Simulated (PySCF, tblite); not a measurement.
# C2H10Ge2N2: a rotation path, then NMR shifts on frames

How do NMR shifts of C2H10Ge2N2 (`C/N=[CH]/[GeH2][NH][GeH3]`) change as the atoms move?

Programs: tblite 0.8.0 and PySCF 2.14.0, with density-fitted response routines of our own. Each step states its level of theory. These are calculated values for one molecule in the gas phase, unless marked as measured. Atoms count from 0, in the outputs and in this text.

### 1 The starting structure

16 atoms, charge 0, multiplicity 1; geometry from: GFN2-xTB.

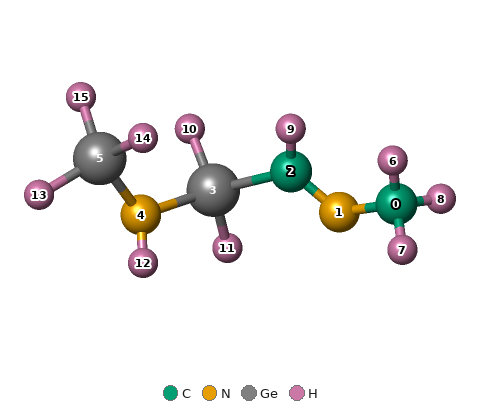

The starting geometry (carbon teal, nitrogen amber, germanium grey, hydrogen pink), atoms numbered.

### 2 A band between two rotamers with GFN2-xTB

Job settings and geometry (Å):

```
{"job": {"kind": "neb", "xc": "GFN2-xTB", "basis": "xTB", "atoms": [2, 3, 4, 5], "turn": 120}, "charge": 0, "multiplicity": 1}
C      3.168783     0.201894     0.510139
N      1.981371    -0.592992     0.488997
C      0.990359    -0.252359    -0.203874
Ge    -0.618867    -1.363513    -0.084388
N     -1.956465    -0.454221     0.779922
Ge    -2.738116     1.040659     0.111851
H      3.103154     1.107167    -0.109532
H      3.373257     0.479367     1.545109
H      3.997859    -0.418184     0.166801
H      0.994345     0.672296    -0.807228
H     -1.196688    -1.677810    -1.436427
H     -0.354342    -2.595912     0.723444
H     -1.845618    -0.440523     1.783990
H     -3.868135     1.381598     1.031850
H     -1.814002     2.228319     0.010459
H     -3.224492     0.693159    -1.255041
```

Level: GFN2-xTB climbing-image nudged elastic band, gas phase.

The run is started by

```
> OMP_NUM_THREADS=1 python probes_run.py task.json out
```

This one command runs all jobs of the session in turn.

Log:

```text
image   E - E0 / eV
  0      -0.0000
  1       0.0113
  2       0.0321
  3       0.0539
  4       0.0691
  5       0.0756
  6       0.0737
  7       0.0683
  8       0.0614
```

The final band, with the dihedral C2–Ge3–N4–Ge5:

```tsv
image	dihedral (°)	energy (eV)	energy (kcal/mol)
0	65	0.000	0.0
1	82	0.011	0.3
2	98	0.032	0.7
3	115	0.054	1.2
4	132	0.069	1.6
5	147	0.076	1.7
6	162	0.074	1.7
7	175	0.068	1.6
8	189	0.061	1.4
```

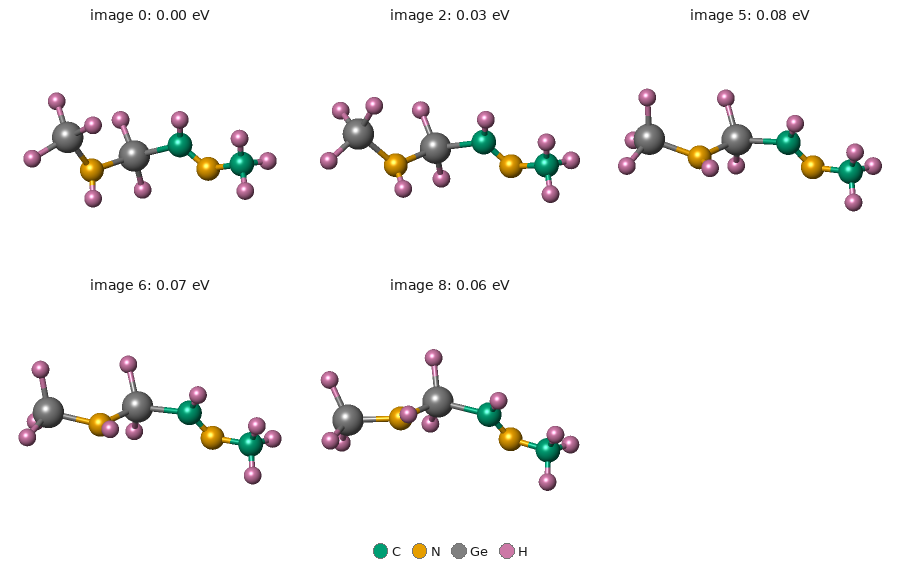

Images along the band.

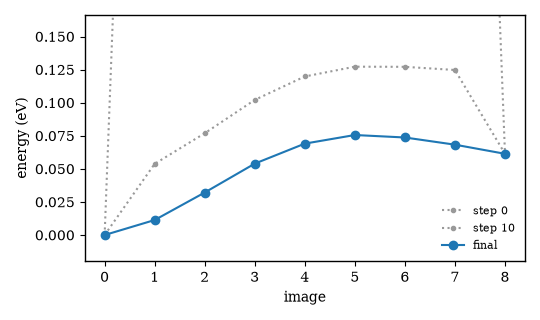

Energy along the band, early and final.

### 3 Nuclear shieldings: image 0, PBE0/pcSseg-1

Job settings and geometry (Å):

```
{"job": {"kind": "nmr", "xc": "PBE0", "basis": "pcSseg-1", "pop": false}, "charge": 0, "multiplicity": 1}
C      3.168800     0.201900     0.510100
N      1.981400    -0.593000     0.489000
C      0.990400    -0.252400    -0.203900
Ge    -0.618900    -1.363500    -0.084400
N     -1.956500    -0.454200     0.779900
Ge    -2.738100     1.040700     0.111900
H      3.103200     1.107200    -0.109500
H      3.373300     0.479400     1.545100
H      3.997900    -0.418200     0.166800
H      0.994300     0.672300    -0.807200
H     -1.196700    -1.677800    -1.436400
H     -0.354300    -2.595900     0.723400
H     -1.845600    -0.440500     1.784000
H     -3.868100     1.381600     1.031800
H     -1.814000     2.228300     0.010500
H     -3.224500     0.693200    -1.255000
```

With the program's defaults for keys left out, this is: GIAO PBE0/pcSseg-1 NMR shielding, non-relativistic, gas phase.

Log:

```text
coarse grid: 60152 points
cycle   1  E = -4344.3720288428  dE = -8.326e-01  |g| = 1.264e+00  |ddm| = 3.771e+00
cycle   2  E = -4344.2541796827  dE =  1.178e-01  |g| = 1.404e+00  |ddm| = 1.375e+00
cycle   3  E = -4344.4786664957  dE = -2.245e-01  |g| = 2.832e-01  |ddm| = 1.007e+00
cycle   4  E = -4344.4947364349  dE = -1.607e-02  |g| = 9.344e-02  |ddm| = 2.522e-01
cycle   5  E = -4344.4961236092  dE = -1.387e-03  |g| = 2.107e-02  |ddm| = 6.803e-02
cycle   6  E = -4344.4962124087  dE = -8.880e-05  |g| = 7.662e-03  |ddm| = 1.879e-02
cycle   7  E = -4344.4962246569  dE = -1.225e-05  |g| = 9.886e-04  |ddm| = 6.697e-03
cycle   8  E = -4344.4962248894  dE = -2.325e-07  |g| = 3.294e-04  |ddm| = 1.206e-03
final grid: 124200 points
cycle   9  E = -4344.4961925878  dE = -2.309e-08  |g| = 3.894e-04  |ddm| = 1.374e-03
cycle  10  E = -4344.4961925653  dE =  2.253e-08  |g| = 5.108e-04  |ddm| = 7.520e-04
cycle  11  E = -4344.4961926204  dE = -5.509e-08  |g| = 6.103e-05  |ddm| = 4.310e-04
cycle  12  E = -4344.4961926212  dE = -8.158e-10  |g| = 9.201e-06  |ddm| = 4.607e-05
converged SCF energy = -4344.4961926212

GIAO shielding tensors (ppm)
atom      isotropic    diamagn.    paramagn.     s11        s22        s33       span
  0 C      129.927     247.703    -117.776     98.496    113.752    177.533     79.037
  1 N     -174.837     328.017    -502.853   -607.673   -183.723    266.886    874.559
  2 C        8.256     261.582    -253.325    -79.008     -3.847    107.624    186.631
  3 Ge    1413.706    2755.737   -1342.031   1338.559   1387.413   1515.144    176.585
  4 N      274.999     330.059     -55.060    256.903    265.097    302.997     46.094
  5 Ge    1466.889    2756.005   -1289.116   1337.962   1398.226   1664.480    326.518
  6 H       28.791      30.233      -1.441     26.993     27.638     31.743      4.750
  7 H       27.471      29.002      -1.531     25.218     26.438     30.756      5.538
  8 H       27.520      27.730      -0.210     24.964     26.364     31.233      6.269
  9 H       22.599      34.684     -12.085     19.974     22.273     25.551      5.577
 10 H       26.936      29.811      -2.876     20.425     22.879     37.503     17.079
 11 H       27.062      29.424      -2.362     20.401     22.167     38.618     18.217
 12 H       32.531      34.317      -1.785     21.625     30.028     45.941     24.316
 13 H       27.175      28.277      -1.102     20.052     22.294     39.178     19.125
 14 H       26.910      30.093      -3.183     19.282     22.982     38.466     19.184
 15 H       27.333      29.295      -1.962     20.613     23.295     38.090     17.477
```

Wall time 1.8 min (1 thread of Intel Xeon at 2.50GHz, shared host); peak memory 0.95 GiB.

The references, computed at this level on geometries of the same kind, shield at (ppm): ¹H TMS 31.72, ¹³C TMS 186.9, ¹⁵N NH3 267.7, ⁷³Ge GeMe4 1331. Their shielding less the atom's gives the shift. The references are single molecules in the gas phase, so shifts against H2O, NH3, PH3, H3PO4 or CFCl3 are not on the usual liquid scales and can be off by tens of ppm. Each atom is listed at this fixed geometry, with no averaging over motion; a spectrum would average atoms that exchange fast.

```tsv
atoms	environment	σ (ppm)	δ (ppm)
C2	C=N carbon	8.3	178.7
C0	methyl carbon bonded to N	129.9	57.0
H9	hydrogen on a C=N carbon	22.60	9.12
H14	hydrogen on a germanium bonded to N	26.91	4.81
H10	hydrogen on a germanium bonded to C, N	26.94	4.78
H11	hydrogen on a germanium bonded to C, N	27.06	4.65
H13	hydrogen on a germanium bonded to N	27.17	4.54
H15	hydrogen on a germanium bonded to N	27.33	4.38
H7	hydrogen on a methyl carbon bonded to N	27.47	4.25
H8	hydrogen on a methyl carbon bonded to N	27.52	4.20
H6	hydrogen on a methyl carbon bonded to N	28.79	2.93
H12	hydrogen on a nitrogen bonded to 2 Ge	32.53	-0.81
N1	imine nitrogen	-174.8	442.6
N4	nitrogen bonded to 2 Ge, H	275.0	-7.3
Ge3	germanium bonded to C, N, 2 H	1414	-83
Ge5	germanium bonded to N, 3 H	1467	-136
```

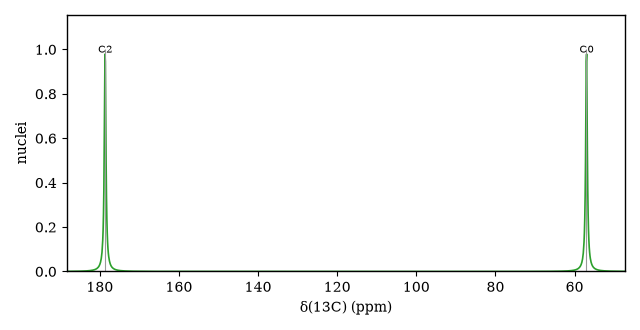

¹³C lines at the computed shifts, without couplings. Lines are broadened to a width of 0.49 ppm (Lorentzian).

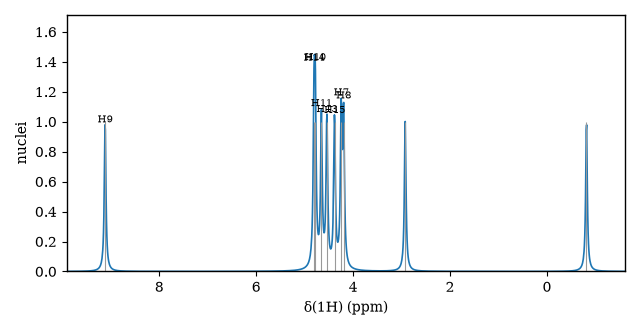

¹H lines at the computed shifts, without couplings. Lines are broadened to a width of 0.04 ppm (Lorentzian).

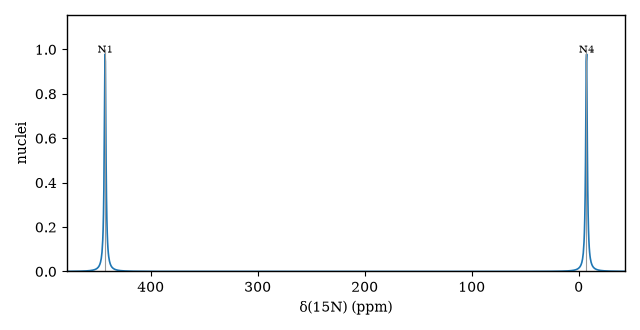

¹⁵N lines at the computed shifts, without couplings. Lines are broadened to a width of 2 ppm (Lorentzian).

The fields below are evaluated on a grid from the run's orbitals.

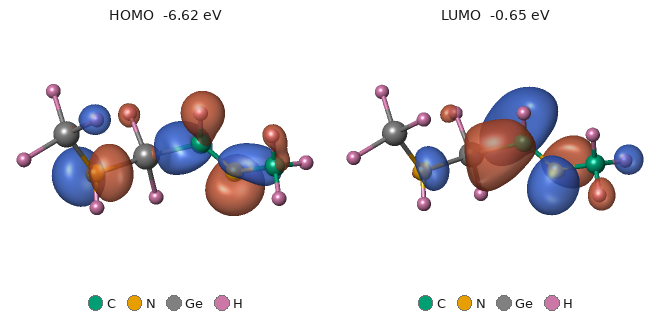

Frontier orbitals at PBE0/pcSseg-1; each surface holds 70 % of the orbital's density, blue and red mark the sign.

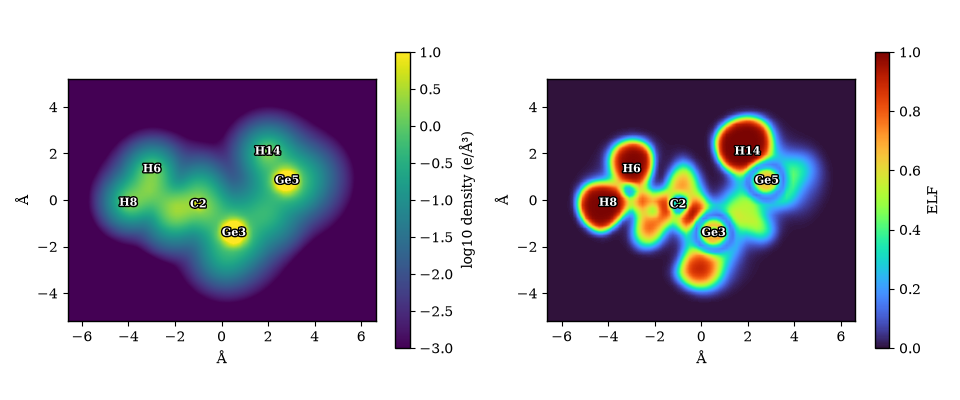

Density (left) and ELF (right) in a plane through or near 6 of the atoms.

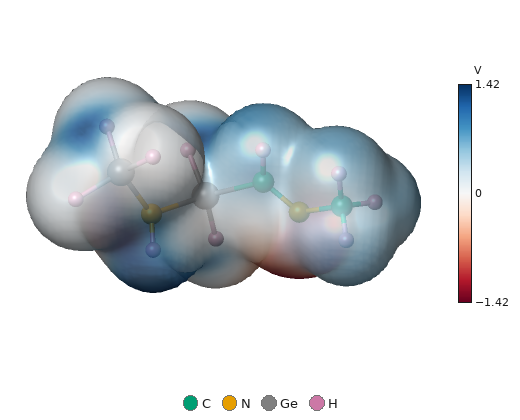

The potential that a unit positive charge feels on the 0.002 e/bohr³ surface, from -1.42 V near N1 to 1.37 V near H12.

### 4 Shielding tensors: image 2, PBE0/pcSseg-1

Job settings and geometry (Å):

```
{"job": {"kind": "nmr", "xc": "PBE0", "basis": "pcSseg-1", "pop": false}, "charge": 0, "multiplicity": 1}
C      3.326600     0.017400     0.604500
N      2.074900    -0.661600     0.488500
C      1.127100    -0.161000    -0.166700
Ge    -0.570500    -1.138600    -0.176100
N     -1.808100    -0.193000     0.787900
Ge    -3.063600     0.909900     0.085500
H      3.348100     0.990600     0.094700
H      3.541100     0.153000     1.665300
H      4.101300    -0.630300     0.191700
H      1.222200     0.821200    -0.660400
H     -1.173000    -1.282300    -1.544700
H     -0.403100    -2.472200     0.486000
H     -1.476200     0.081400     1.701900
H     -3.974100     1.301300     1.208400
H     -2.496600     2.151700    -0.554900
H     -3.783700     0.121500    -0.955800
```

With the program's defaults for keys left out, this is: GIAO PBE0/pcSseg-1 NMR shielding, non-relativistic, gas phase.

Log:

```text
coarse grid: 60152 points
cycle   1  E = -4344.3721282845  dE = -8.323e-01  |g| = 1.264e+00  |ddm| = 3.767e+00
cycle   2  E = -4344.2548199600  dE =  1.173e-01  |g| = 1.404e+00  |ddm| = 1.362e+00
cycle   3  E = -4344.4794406621  dE = -2.246e-01  |g| = 2.799e-01  |ddm| = 9.954e-01
cycle   4  E = -4344.4950530064  dE = -1.561e-02  |g| = 9.303e-02  |ddm| = 2.453e-01
cycle   5  E = -4344.4964161527  dE = -1.363e-03  |g| = 2.123e-02  |ddm| = 6.705e-02
cycle   6  E = -4344.4965076534  dE = -9.150e-05  |g| = 7.565e-03  |ddm| = 1.903e-02
cycle   7  E = -4344.4965195188  dE = -1.187e-05  |g| = 1.042e-03  |ddm| = 6.558e-03
cycle   8  E = -4344.4965197822  dE = -2.634e-07  |g| = 3.375e-04  |ddm| = 1.273e-03
final grid: 124200 points
cycle   9  E = -4344.4965177668  dE = -1.949e-08  |g| = 4.229e-04  |ddm| = 1.410e-03
cycle  10  E = -4344.4965177377  dE =  2.913e-08  |g| = 5.629e-04  |ddm| = 8.674e-04
cycle  11  E = -4344.4965178066  dE = -6.893e-08  |g| = 7.084e-05  |ddm| = 4.843e-04
cycle  12  E = -4344.4965178077  dE = -1.093e-09  |g| = 9.312e-06  |ddm| = 5.284e-05
cycle  13  E = -4344.4965178077  dE = -2.547e-11  |g| = 3.603e-06  |ddm| = 1.047e-05
converged SCF energy = -4344.4965178077

GIAO shielding tensors (ppm)
atom      isotropic    diamagn.    paramagn.     s11        s22        s33       span
  0 C      129.883     247.459    -117.576     98.611    113.612    177.426     78.815
  1 N     -175.984     328.246    -504.230   -606.734   -187.612    266.394    873.128
  2 C        8.408     261.349    -252.942    -77.997     -1.712    104.932    182.930
  3 Ge    1409.414    2755.911   -1346.498   1323.784   1392.539   1511.918    188.134
  4 N      280.403     330.286     -49.882    251.030    271.867    318.312     67.282
  5 Ge    1459.865    2755.040   -1295.175   1335.068   1384.150   1660.377    325.309
  6 H       28.786      29.931      -1.145     27.023     27.588     31.745      4.722
  7 H       27.475      28.708      -1.232     25.164     26.479     30.783      5.619
  8 H       27.512      27.561      -0.049     24.973     26.353     31.209      6.236
  9 H       22.761      34.519     -11.759     20.352     22.684     25.246      4.894
 10 H       26.968      30.372      -3.404     20.322     23.573     37.009     16.686
 11 H       26.963      29.594      -2.631     19.998     22.156     38.736     18.738
 12 H       32.987      35.444      -2.457     21.818     30.778     46.366     24.548
 13 H       27.120      27.998      -0.877     20.034     22.367     38.960     18.925
 14 H       26.881      29.309      -2.428     19.320     22.742     38.581     19.261
 15 H       27.380      28.710      -1.331     20.420     23.501     38.218     17.797
```

Wall time 78 s (1 thread of Intel Xeon at 2.50GHz, shared host); peak memory 0.99 GiB.

This run: δ C2 178.5, C0 57.0, N1 443.7, N4 -12.7, H9 8.96, H14 4.84 ppm.

[end of part 1 of 2]
